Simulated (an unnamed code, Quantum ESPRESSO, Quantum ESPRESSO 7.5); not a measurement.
# Evanescent states of CaS, rock salt type, lattice constant set to 5.653 Å

How good a tunnel barrier is CaS, rock salt type, lattice constant set to 5.653 Å?

Program: Quantum ESPRESSO 7.5. Level of theory: plane-wave DFT, PBEsol, GBRV ultrasoft pseudopotentials (cross-check by the unnamed code with PAW datasets). Results are calculated unless marked as measured.

### 1. The structure

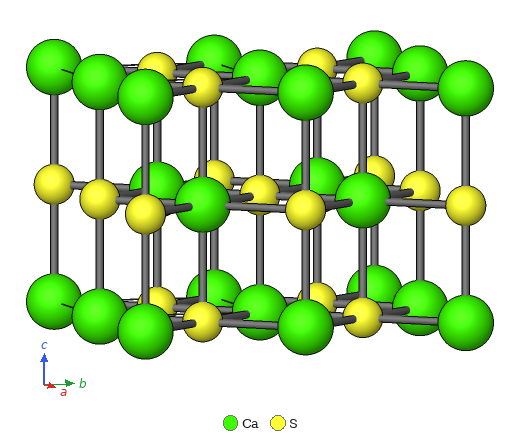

The starting structure, seen from the side, with the c axis up (calcium green, sulfur yellow). 2×2×1 cells are drawn. Some periodic images of atoms are drawn too.

### 2. Ground state

pwcond needs a cell whose third axis lies along the current and stands perpendicular to the other two.

File scf.in:

```
&control
  prefix = 'scf'
  outdir = './out'
  pseudo_dir = './pseudo'
  calculation = 'scf'
  tprnfor = .true.
/
&system
  ibrav = 0
  nat = 4
  ntyp = 2
  ecutwfc = 40
  ecutrho = 200
  occupations = 'fixed'
  nbnd = 20
/
&electrons
  conv_thr = 1e-09
  mixing_beta = 0.6
  electron_maxstep = 120
/
ATOMIC_SPECIES
  Ca  40.0780  ca_pbesol_v1.uspp.F.UPF
  S   32.0600  s_pbesol_v1.4.uspp.F.UPF
CELL_PARAMETERS angstrom
  3.99727463404755 0.00000000000000 0.00000000000000
  0.00000000000000 3.99727463404755 0.00000000000000
  0.00000000000000 0.00000000000000 5.65300000000000
ATOMIC_POSITIONS crystal
  Ca  0.000000000000 0.000000000000 0.000000000000
  S   0.500000000000 0.500000000000 0.000000000000
  Ca  0.500000000000 0.500000000000 0.500000000000
  S   0.000000000000 0.000000000000 0.500000000000
K_POINTS automatic
  6 6 6 0 0 0
```

Started as:

```bash
$ OMP_NUM_THREADS=1 mpirun -n 2 pw.x -nk 2 -in scf.in > scf.out
```

What it wrote:

```text
Program PWSCF v.7.5 starts
[citation notice left out]

     Parallel version (MPI & OpenMP), running on       2 processor cores
     Number of MPI processes:                 2
     Threads/MPI process:                     1

     MPI processes distributed on     1 nodes
[...]
Current dimensions of program PWSCF are:
     Max number of different atomic species (ntypx) = 10
     Max number of k-points (npk) =  40000
     Max angular momentum in pseudopotentials (lmaxx) =  4
     Found identity + ( -0.5000 -0.5000 -0.5000) symmetry
     This is a supercell, fractional translations are disabled
     Message from routine setup:
     using ibrav=0 with symmetry is DISCOURAGED, use correct ibrav instead

     K-points division:     npool     =       2
     Subspace diagonalization in iterative solution of the eigenvalue problem:
     a serial algorithm will be used

     G-vector sticks info
     --------------------
     sticks:   dense  smooth     PW     G-vecs:    dense   smooth      PW
     Sum         901     725    221                28933    20895    3531

     Using Slab Decomposition

     bravais-lattice index     =            0
     lattice parameter (alat)  =       7.5538  a.u.
     unit-cell volume          =     609.5419 (a.u.)^3
     number of atoms/cell      =            4
     number of atomic types    =            2
     number of electrons       =        32.00
     number of Kohn-Sham states=           20
     kinetic-energy cutoff     =      40.0000  Ry
     charge density cutoff     =     200.0000  Ry
     scf convergence threshold =      1.0E-09
     mixing beta               =       0.6000
     number of iterations used =            8  plain     mixing
     Exchange-correlation= SLA  PW   PSX  PSC
                           (   1   4  10   8   0   0   0)

     celldm(1)=   7.553754  celldm(2)=   0.000000  celldm(3)=   0.000000
     celldm(4)=   0.000000  celldm(5)=   0.000000  celldm(6)=   0.000000

     crystal axes: (cart. coord. in units of alat)
               a(1) = (   1.000000   0.000000   0.000000 )
               a(2) = (   0.000000   1.000000   0.000000 )
               a(3) = (   0.000000   0.000000   1.414214 )

     reciprocal axes: (cart. coord. in units 2 pi/alat)
               b(1) = (  1.000000  0.000000  0.000000 )
               b(2) = (  0.000000  1.000000  0.000000 )
               b(3) = (  0.000000  0.000000  0.707107 )

     PseudoPot. # 1 for Ca read from file:
     ./pseudo/ca_pbesol_v1.uspp.F.UPF
     Pseudo is Ultrasoft + core correction, Zval = 10.0
     Generated by new atomic code, or converted to UPF format
     Using radial grid of  845 points,  6 beta functions with:
                l(1) =   0
                l(2) =   0
                l(3) =   1
                l(4) =   1
                l(5) =   2
                l(6) =   2
     Q(r) pseudized with  8 coefficients,  rinner =    1.500   1.500   1.500
                                                       1.500   1.500

     PseudoPot. # 2 for S  read from file:
     ./pseudo/s_pbesol_v1.4.uspp.F.UPF
     Pseudo is Ultrasoft + core correction, Zval =  6.0
     Generated by new atomic code, or converted to UPF format
     Using radial grid of  907 points,  6 beta functions with:
                l(1) =   0
                l(2) =   0
                l(3) =   1
                l(4) =   1
                l(5) =   2
                l(6) =   2
     Q(r) pseudized with  8 coefficients,  rinner =    1.300   1.300   1.300
                                                       1.300   1.300

     atomic species   valence    mass     pseudopotential
     Ca               10.00    40.07800     Ca( 1.00)
     S                 6.00    32.06000     S ( 1.00)

     16 Sym. Ops., with inversion, found

   Cartesian axes

     site n.     atom                  positions (alat units)
         1        Ca     tau(   1) = (   0.0000000   0.0000000   0.0000000  )
         2        S      tau(   2) = (   0.5000000   0.5000000   0.0000000  )
         3        Ca     tau(   3) = (   0.5000000   0.5000000   0.7071068  )
         4        S      tau(   4) = (   0.0000000   0.0000000   0.7071068  )

     number of k points=    40
                       cart. coord. in units 2pi/alat
        k(    1) = (   0.0000000   0.0000000   0.0000000), wk =   0.0092593
        k(    2) = (   0.0000000   0.0000000   0.1178511), wk =   0.0185185
        k(    3) = (   0.0000000   0.0000000   0.2357023), wk =   0.0185185
        k(    4) = (   0.0000000   0.0000000  -0.3535534), wk =   0.0092593
        k(    5) = (   0.0000000   0.1666667   0.0000000), wk =   0.0370370
        k(    6) = (   0.0000000   0.1666667   0.1178511), wk =   0.0740741
        k(    7) = (   0.0000000   0.1666667   0.2357023), wk =   0.0740741
        k(    8) = (   0.0000000   0.1666667  -0.3535534), wk =   0.0370370
        k(    9) = (   0.0000000   0.3333333   0.0000000), wk =   0.0370370
        k(   10) = (   0.0000000   0.3333333   0.1178511), wk =   0.0740741
[...]
k(   40) = (  -0.5000000  -0.5000000  -0.3535534), wk =   0.0092593

     Dense  grid:    28933 G-vectors     FFT dimensions: (  36,  36,  50)

     Smooth grid:    20895 G-vectors     FFT dimensions: (  32,  32,  45)

     Estimated max dynamical RAM per process >      81.29 MB

     Estimated total dynamical RAM >     155.52 MB

     Check: negative core charge=   -0.000001

     Initial potential from superposition of free atoms

     starting charge      31.9896, renormalised to      32.0000
     Starting wfcs are   28 randomized atomic wfcs

     total cpu time spent up to now is        1.3 secs

     per-process dynamical memory:    42.5 Mb

     Self-consistent Calculation

     iteration #  1     ecut=    40.00 Ry     beta= 0.60
     Davidson diagonalization with overlap
     ethr =  1.00E-02,  avg # of iterations =  2.4

     Threshold (ethr) on eigenvalues was too large:
     Diagonalizing with lowered threshold

     Davidson diagonalization with overlap
     ethr =  4.17E-04,  avg # of iterations =  1.9

     total cpu time spent up to now is        4.6 secs

     total energy              =    -198.32562871 Ry
     estimated scf accuracy    <       0.12428717 Ry

     iteration #  2     ecut=    40.00 Ry     beta= 0.60
[...]
total energy              =    -198.35687366 Ry
     estimated scf accuracy    <       0.01809533 Ry

     iteration #  3     ecut=    40.00 Ry     beta= 0.60
[...]
total energy              =    -198.35993639 Ry
     estimated scf accuracy    <       0.00128177 Ry

     iteration #  4     ecut=    40.00 Ry     beta= 0.60
[...]
total energy              =    -198.36010059 Ry
     estimated scf accuracy    <       0.00071904 Ry

     iteration #  5     ecut=    40.00 Ry     beta= 0.60
[...]
total energy              =    -198.36029869 Ry
     estimated scf accuracy    <       0.00002630 Ry

     iteration #  6     ecut=    40.00 Ry     beta= 0.60
[...]
total energy              =    -198.36030527 Ry
     estimated scf accuracy    <       0.00000188 Ry

     iteration #  7     ecut=    40.00 Ry     beta= 0.60
[...]
total energy              =    -198.36030671 Ry
     estimated scf accuracy    <       0.00000036 Ry

     iteration #  8     ecut=    40.00 Ry     beta= 0.60
[...]
total energy              =    -198.36030674 Ry
     estimated scf accuracy    <       0.00000005 Ry

     iteration #  9     ecut=    40.00 Ry     beta= 0.60
[...]
c_bands:  1 eigenvalues not converged
[...]
End of self-consistent calculation

          k = 0.0000 0.0000 0.0000 (  2589 PWs)   bands (ev):

   -32.7583 -32.7408 -13.9594 -13.8751 -13.8751 -13.8200 -13.8200 -13.8199
    -5.2175  -4.5563   3.8127   5.3437   5.3437   6.1798   6.1799   6.1799
     8.3678  10.2625  10.2626  10.2919

          k = 0.0000 0.0000 0.1179 (  2597 PWs)   bands (ev):

   -32.7571 -32.7420 -13.9533 -13.8714 -13.8714 -13.8328 -13.8236 -13.8236
    -5.1490  -4.5706   3.7817   5.3712   5.3712   5.6804   6.0755   6.0755
     8.4608  10.0787  10.5396  10.5740

          k = 0.0000 0.0000 0.2357 (  2606 PWs)   bands (ev):

   -32.7539 -32.7452 -13.9345 -13.8651 -13.8613 -13.8613 -13.8337 -13.8337
    -4.9757  -4.6349   3.8149   4.8024   5.4604   5.4604   5.8471   5.8471
     8.7309   9.6413  10.9211  11.1071

          k = 0.0000 0.0000-0.3536 (  2598 PWs)   bands (ev):

   -32.7495 -32.7495 -13.9032 -13.9032 -13.8475 -13.8475 -13.8474 -13.8474
    -4.7779  -4.7779   4.1282   4.1282   5.6218   5.6218   5.6219   5.6219
     9.1473   9.1473  11.3591  11.3591

          k = 0.0000 0.1667 0.0000 (  2607 PWs)   bands (ev):

   -32.7560 -32.7409 -13.9482 -13.8979 -13.8682 -13.8510 -13.8274 -13.8205
    -5.0824  -4.4960   3.9210   4.7041   5.2207   5.3782   5.8693   5.9598
     9.0808  10.3035  10.4355  10.6159

          k = 0.0000 0.1667 0.1179 (  2615 PWs)   bands (ev):

   -32.7549 -32.7419 -13.9510 -13.8869 -13.8693 -13.8650 -13.8237 -13.8236
    -5.0177  -4.5044   3.8168   4.8042   5.0847   5.2407   5.7901   5.7902
     9.1606  10.2669  10.6689  10.6690

[...]
highest occupied, lowest unoccupied level (ev):     6.1799    8.3677

!    total energy              =    -198.36030676 Ry
     estimated scf accuracy    <          4.4E-10 Ry

     The total energy is the sum of the following terms:
     one-electron contribution =     -53.97487440 Ry
     hartree contribution      =      37.32944027 Ry
     xc contribution           =     -40.49313816 Ry
     ewald contribution        =    -141.22173447 Ry

     convergence has been achieved in   9 iterations

     Forces acting on atoms (cartesian axes, Ry/au):

     atom    1 type  1   force =     0.00000000    0.00000000    0.00000000
     atom    2 type  2   force =     0.00000000    0.00000000    0.00000000
     atom    3 type  1   force =     0.00000000    0.00000000    0.00000000
     atom    4 type  2   force =     0.00000000    0.00000000    0.00000000

     Total force =     0.000000     Total SCF correction =     0.000000

[...]
=------------------------------------------------------------------------------=
   JOB DONE.
=------------------------------------------------------------------------------=
```

Wall time 22 s (2 MPI ranks of Arm Neoverse V1, shared host); peak memory 0.17 GiB; 44 s of CPU time.

Numbers from this step:

| Property | Result |
| --- | --- |
| free energy | -2698.8295 eV |
| valence top, on the run's zero | 6.180 eV |
| conduction bottom, on the run's zero | 8.368 eV |
| gap by band count | 2.188 eV |

The run needed 9 iterations to bring the estimated error under 1e-09 Ry.

(Part 1 of 3 ends here.)

[Logs are printed without paths, hosts, clocks, repeated set-up lines and the standing remarks that a program may print on its own settings, such as how far it seeks lower states.]

[Hosts, paths, dates, database ids (printed as entryN), source tags and the programs' standing remarks are cut or masked in the printed files.]

[Maps of the electrostatic potential energy from the unnamed code leave out the sawtooth potential of an applied field or a dipole correction, so their vacuum need not be flat; planar profiles and work functions include it.]
